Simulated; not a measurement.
## Electronic structure of C$_{5}$H$_{11}$N (SMILES CCCC(C)=N) in real space

The calculation's input:

```
crystal:
  periodic: [false, false, false]
  atoms:
    - {symbol: C, position_ang: [-1.348858, 0.639999, 2.342419]}
    - {symbol: C, position_ang: [-0.571277, -0.327126, 1.449665]}
    - {symbol: C, position_ang: [0.193805, 0.387250, 0.320509]}
    - {symbol: C, position_ang: [1.008261, -0.555932, -0.543498]}
    - {symbol: C, position_ang: [0.232148, -1.405152, -1.528638]}
    - {symbol: N, position_ang: [2.282973, -0.583218, -0.379151]}
    - {symbol: H, position_ang: [-1.880710, 0.106954, 3.156142]}
    - {symbol: H, position_ang: [-0.672297, 1.382906, 2.813533]}
    - {symbol: H, position_ang: [-2.106359, 1.206407, 1.761055]}
    - {symbol: H, position_ang: [-1.270192, -1.077321, 1.018716]}
    - {symbol: H, position_ang: [0.158699, -0.902618, 2.058879]}
    - {symbol: H, position_ang: [0.897979, 1.122237, 0.759684]}
    - {symbol: H, position_ang: [-0.530161, 0.946729, -0.313770]}
    - {symbol: H, position_ang: [-0.283014, -0.760161, -2.272271]}
    - {symbol: H, position_ang: [-0.563044, -1.987531, -1.017553]}
    - {symbol: H, position_ang: [0.892475, -2.110589, -2.070008]}
    - {symbol: H, position_ang: [2.700187, -1.285401, -1.018519]}
basis:
  gaussian: {orbitals: def2-SVPD}
total_charge: 0
hamiltonian: {xc: {name: PBE0}}
output: {forces: true, orbitals: {seedname: orbitals}}
```

Launched as:

```sh
dft run input.yaml --threads 4 --pin off --max-ram 8700MiB --events-out events.jsonl --progress --plain --runs-dir runs
```

Geometry: PBE-D3(BJ)/def2-SVP.

Theory: isolated molecule in a Gaussian basis; Kohn-Sham density functional theory, functional PBE0.

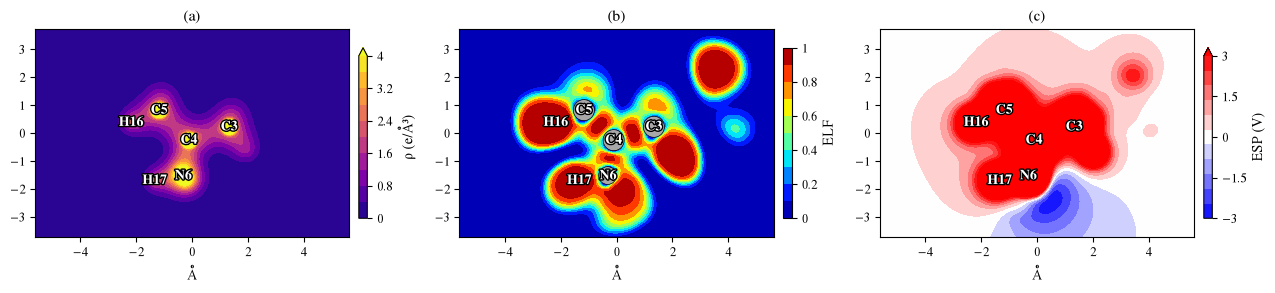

Figure 1. (a) electron density; (b) ELF; (c) electrostatic potential on the plane of atoms C4, N6 and H17. Grey discs cover the atomic cores in the ELF map.

What do the fields say about this system?

- Atoms in the plane: C, N and H.
- C–N (1.29 Å): ρ is about 2.7 e/Å³ halfway; the ELF peaks at about 0.90 between the atoms; localised, covalent bonding.
- C–C (1.51 Å): ρ at the midpoint is about 1.7 e/Å³; the ELF peaks at about 0.95 between the atoms (localised, covalent bonding).
- N–H (1.04 Å): ρ is about 2.7 e/Å³ halfway; the ELF climbs to about 1 towards the hydrogen, as it does in any bond to H: an ordinary covalent bond to hydrogen.
- C–H (1.11 Å): the density is about 1.9 e/Å³ at the midpoint; the ELF climbs to about 1 towards the hydrogen (a covalent bond by its length).
- The ELF also peaks beside N6, away from the bonds: lone-pair regions.
- In this plane, outside the dense part of the molecule, the potential is most negative (−2.9 V) near N6.

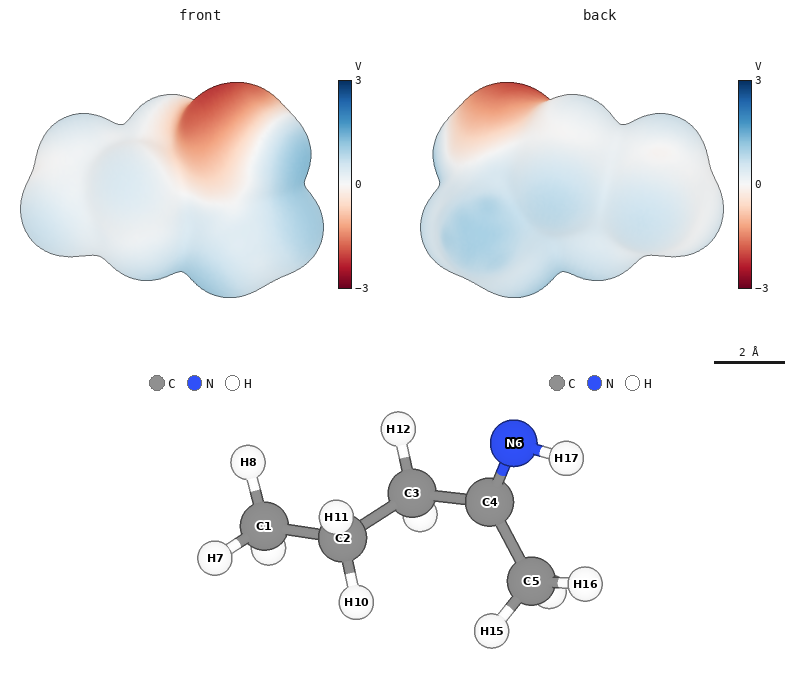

Figure 2. The molecular electrostatic potential painted on the density surface at 0.002 e/bohr³, seen from the front and from behind; red is negative and blue positive. The bare structure is drawn below in the same view.

Where is the surface potential most negative and most positive?

The most negative region (about −2.1 V) lies over N6, the most positive (about +1.2 V) over H17. N6 is a likely acceptor of a hydrogen bond.

How polar is the molecule by this calculation?

Its dipole moment is 2.45 D.

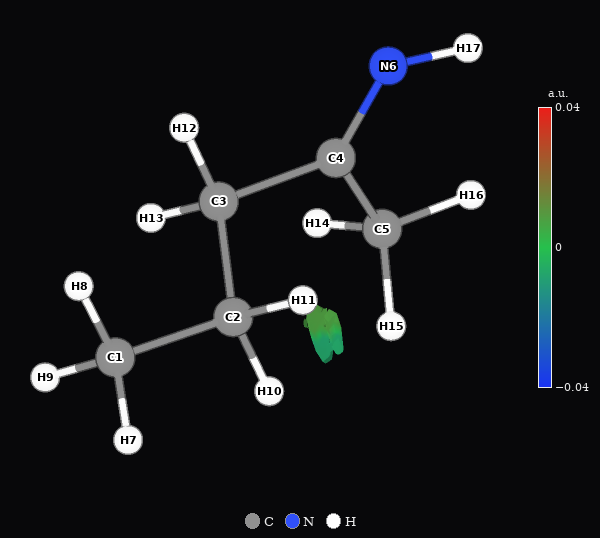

Figure 3. Non-covalent interaction (NCI) plot: the surface where the reduced density gradient is 0.4, for densities under 0.05 a.u., coloured by sign(λ₂)ρ; seen at an oblique angle.

Identify the weak interactions.

Between H15 and C5 on one side and H10 and C2 on the other: a weak contact, attractive (blue-green) on one side and crowded (olive to red) on the other.

Timing: the run behind this (17 atoms in its input) needed 4.5 s of wall time on 4 threads of Arm Neoverse V2. The host was shared, so the time is rough. The program was a development build.
